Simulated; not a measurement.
# NiS2 (pentagonal sheet): band gap by G0W0 on PBE, part 2 of 2

How far does one-shot GW move the PBE gap of NiS2 (pentagonal sheet)?

PBE, then G0W0 on it, plane waves, PAW. Known limits of the many-body steps: not at the basis limit; coarse mesh for a sheet; no spin polarisation; d states lean on the start.

So far. Step 2 (Bands along the symmetry lines): The gap is indirect, with the least direct gap 0.40 eV higher. Step 3 (G0W0 on the 4×4×1 mesh): The gap on the mesh goes from 0.81 eV to 1.93 eV, a correction of +1.11 eV. Between the two edge states, bare exchange in place of the xc potential would open the gap by 8.73 eV, and correlation takes back 7.62 eV.

In doubt: one-shot GW on d or f shells is unsure (step 3), so the values of those runs are not to be relied on.

## Step 3: G0W0 on the 4×4×1 mesh (continued)

Level of this step: G0W0 on PBE, plane waves, PAW.

Limits: finite bands, cutoff and mesh; coarse mesh for a sheet; no spin polarisation; d states lean on the start. v1 is the top filled band, c1 the lowest empty one. The levels before and after the correction (eV, zero at the valence-band top of each column):

```csv
,conduction bottom,valence top
Kohn-Sham,0.81,0.00
G0W0,1.93,0.00
```

```csv
,level,occupation,energy (eV)
Kohn-Sham,Γ v2,2,-0.472
Kohn-Sham,Γ v1,2,0.000
Kohn-Sham,Γ c1,0,1.280
Kohn-Sham,Γ c2,0,2.151
Kohn-Sham,(-0.5 -0.5 0) v2-v1,2,-0.756
Kohn-Sham,(-0.5 -0.5 0) c1-c2,0,0.814
G0W0,Γ v2,2,-0.350
G0W0,Γ v1,2,0.000
G0W0,Γ c1,0,2.217
G0W0,Γ c2,0,3.029
G0W0,(-0.5 -0.5 0) v2-v1,2,-0.694
G0W0,(-0.5 -0.5 0) c1-c2,0,1.928
```

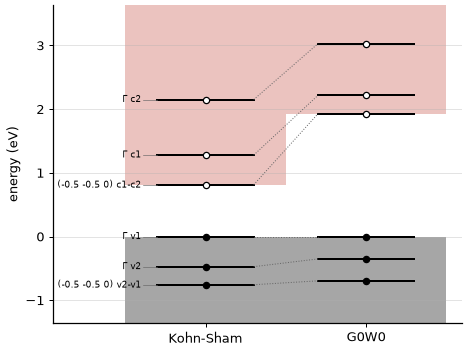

Levels before and after the correction. Shaded: valence and conduction bands. Filled marks are occupied levels, open marks empty ones.

How the two edges are built up, in eV (the quasiparticle level is the starting level plus Σx plus Σc less Vxc):

```csv
run,edge,start,Σx,Σc,Vxc,Z,QP
G0W0,valence top,-5.28,-33.91,5.61,-28.14,0.61,-5.44
G0W0,conduction bottom,-4.47,-26.11,-2.01,-29.08,0.64,-3.51
```

## Step 4: What spin-orbit coupling does to the gap

Spin-orbit coupling can split or shift the edges; a non-collinear run measures by how much.

This step: DFT, PBE with spin-orbit coupling, plane waves, PAW.

input.yaml

```yaml
crystal:
  lattice:
    - [5.2194619928, 0.0, 0.0]
    - [0.0, 5.3295523512, 0.0]
    - [0.0, 0.0, 25.5]
  atoms:
    - { symbol: Ni, position: [0.0, 0.0, 0.5] }
    - { symbol: Ni, position: [0.5, 0.5, 0.5] }
    - { symbol: S, position: [0.1173714194, 0.3756028485, 0.4774467022] }
    - { symbol: S, position: [0.8826285806, 0.6243971515, 0.5225532978] }
    - { symbol: S, position: [0.3826285806, 0.8756028485, 0.4774467022] }
    - { symbol: S, position: [0.6173714194, 0.1243971515, 0.5225532978] }
  periodic: [true, true, false]
kpoints:
  mp_grid: { grid: [4, 4, 1] }
  band_path:
    path: [[0, 0, 0], [0.5, 0, 0], [0.5, 0.5, 0], [0, 0.5, 0], [0, 0, 0]]
    npoints: 10
hamiltonian:
  xc: pbe
scf:
  occupations: { method: fermi_dirac, width: 0.02 }
  n_extra_bands: 12
magnetization:
  noncollinear: true
  spin_orbit: true
output:
  eigenvalues: true
```

Run with:

```sh
$ dft run input.yaml --threads 8 --pin off --max-ram 17510MiB --backend cpu --events-out ev --progress --plain --runs-dir out
```

Numbers of over 12 decimals in the logs are rounded to 6 here.

What it wrote:

```text
[...]
non-collinear run that drives no moment, with spin-orbit: no starting moment large enough to seed its density (crystal.atoms[].spin), no starting occupations that ask for one, no magnetisation constraint and no magnetic field, so the semilocal B_xc is pinned to zero
Crystal: 6 atoms, lattice volume = 709.344 Å³
Basis set: ecut = 420 eV, 13853 PW (Γ)
Bands: 72, of which v1, the nominal top of the filled ones, is band 60 counted from 1 (59 counted from 0)
Symmetry: 4 space group operations + 4 with time reversal
[...]
k-points: 9 of 16
Projection manifold: j_resolved (fully-relativistic pseudo-atomic orbitals)
[...]
SCF iter   1: F=—  HF=-15292.529153 eV  |F-HF|=—  |Δ(HF+E_count)|=         —  Δρ=5.17e-2  dr2=1.60e1  dr2_m=0.00e0 (ungated)  ethr=3.10e-3  |M|=0.00e0 ∫|m|=0.00e0 μB  |m|>n=0.0e0 m-floor=0.0e0 τ_xc=0.0e0  β_m=0.30  ⟨swp⟩=13.8  Hψ=2253  notcnv=0  defer=2
[...]
spin=Noncollinear: Resta preconditioning applied to the charge; magnetization (m_x, m_y, m_z) channels mix plain (no charge-response kernel on spin).
SCF iter   2: F=—  HF=-15291.906179 eV  |F-HF|=—  |Δ(HF+E_count)|=   6.23e-1  Δρ=5.92e-2  dr2=1.38e1  dr2_m=0.00e0 (ungated)  ethr=3.10e-3  |M|=0.00e0 ∫|m|=0.00e0 μB  |m|>n=0.0e0 m-floor=0.0e0 τ_xc=0.0e0  β_m=0.23  ⟨swp⟩=4.1  Hψ=825  notcnv=0  defer=36
[...]
SCF iter  11: F=-15289.889929 eV  HF=-15289.889929 eV  |F-HF|=1.03e-8  |Δ(HF+E_count)|=   5.06e-8  Δρ=1.64e-6  dr2=1.72e-8  dr2_m=0.00e0 (ungated)  ethr=1.67e-10  |M|=0.00e0 ∫|m|=0.00e0 μB  |m|>n=0.0e0 m-floor=0.0e0 τ_xc=0.0e0  ⟨swp⟩=20.7  Hψ=1891  notcnv=0
SCF 1 converged in 11 iterations: F = -15289.889929 eV  dr2 = 1.72e-8
[...]
SCF converged after 11 iterations
Magnetization: |M| = 0.0000 μB,  M = (+0.0000, +0.0000, +0.0000) μB
Absolute magnetization: 0.0000 μB (∫|m|)
  site 0: m = (+0.0000, +0.0000, +0.0000) μB, |m| = 0.0000 μB  (R = 0.90 Å)
  site 1: m = (+0.0000, +0.0000, +0.0000) μB, |m| = 0.0000 μB  (R = 0.90 Å)
  site 2: m = (+0.0000, +0.0000, +0.0000) μB, |m| = 0.0000 μB  (R = 0.88 Å)
  site 3: m = (+0.0000, +0.0000, +0.0000) μB, |m| = 0.0000 μB  (R = 0.88 Å)
  site 4: m = (+0.0000, +0.0000, +0.0000) μB, |m| = 0.0000 μB  (R = 0.88 Å)
  site 5: m = (+0.0000, +0.0000, +0.0000) μB, |m| = 0.0000 μB  (R = 0.88 Å)
Free energy (F): -15289.889929 eV
[...]
Internal energy: -15289.889929 eV  (E = F + TS)
E sigma→0 (E₀):  -15289.889929 eV
Fermi energy:    -4.882306 eV
[...]
--- Band table (eV; the first three rows and the last of 9) ---
  k-point 0: bands = [... 56 lower, -5.7437, -5.7437, -5.2799, -5.2799, -4.0040, -4.0040, -3.1339, -3.1339, ... 8 higher]
  k-point 1: bands = [... 56 lower, -5.7942, -5.7942, -5.4000, -5.4000, -4.0983, -4.0983, -3.7391, -3.7391, ... 8 higher]
  k-point 2: bands = [... 56 lower, -5.6900, -5.6900, -5.6900, -5.6900, -4.0233, -4.0233, -4.0233, -4.0233, ... 8 higher]
  k-point 8: bands = [... 56 lower, -6.0607, -6.0607, -5.9956, -5.9956, -4.4802, -4.4802, -4.4588, -4.4588, ... 8 higher]
```

Run time: 39 s. Hardware: 8 threads of Intel Xeon 6975P-C (Granite Rapids), shared host; peak memory 5.2 GiB.

This step gave:

```
filled bands                    : 60
gap                             : 0.7998 eV
valence top at                  : Γ
conduction bottom at            : S
least direct gap                : 1.211 eV
cell height                     : 25.5 Å
thickness between outer atoms   : 1.150 Å
ionisation potential (top face) : 5.280 eV
electron affinity (top face)    : 4.480 eV
```

The gap stands −0.01 eV against PBE.

With spin-orbit coupling the PBE gap goes from 0.814 eV to 0.800 eV, a change of −0.014 eV, read at the same corners and edge points and on the mesh. Added to the G0W0 gap, 1.928 eV, it gives 1.914 eV.

## Step 5: Outcome

| Quantity | Value |
| --- | --- |
| PBE gap | 0.81 eV, indirect |
| G0W0 gap on the mesh | 1.93 eV, from k = Γ to k = (-0.500, -0.500, 0.000) |
| with the spin-orbit change | 1.91 eV |
| GW settings | 4×4×1 mesh, 844 empty bands, screening to 65 eV |
| known limits | not at the basis limit; coarse mesh for a sheet; no spin polarisation; d states lean on the start |

G0W0 changes the gap by +1.11 eV, from 0.81 eV to 1.93 eV on the mesh: the valence edge shifts by −0.16 eV and the conduction edge by +0.96 eV on the run's own scale; in a sheet such absolute shifts are far from their band limit. Z is 0.61 and 0.64 at the edges, low enough that weight is lost to satellites. The GW step took 4.3 min, about 52 times the 5 s of the PBE step. The run is at finite bands, cutoff and mesh; with a second rung (874 bands and 65 eV gave 1.93 eV, 1580 bands and 97.5 eV 1.80 eV), a line in one over the bands estimates the limit at 1.65 eV on this mesh. The mesh in the plane is coarse for a sheet; gap and any exciton binding can still move on denser ones. The runs have no spin polarisation. For a closed low-spin shell that is the natural state; where a d or f shell is open it is a constraint, and the gap is then not the crystal's own. With d states at the gap, one-shot GW leans hard on its start.

[Paths, hosts, dates, memory and timing lines, banners, echoed tables and standing remarks are left out of the program output.]

[Logs are printed without paths, hosts, clocks, repeated set-up lines and the standing remarks that a program may print on its own settings, such as how far it seeks lower states.]

[Runs of the session that timed out or met a known fault of the program may be left out.]

[Cells called generated may have been cut or substituted from an entry of the Crystallography Open Database or the Materials Project.]

[Hosts, paths, dates, database ids (printed as entryN), source tags and the programs' standing remarks are cut or masked in the printed files.]
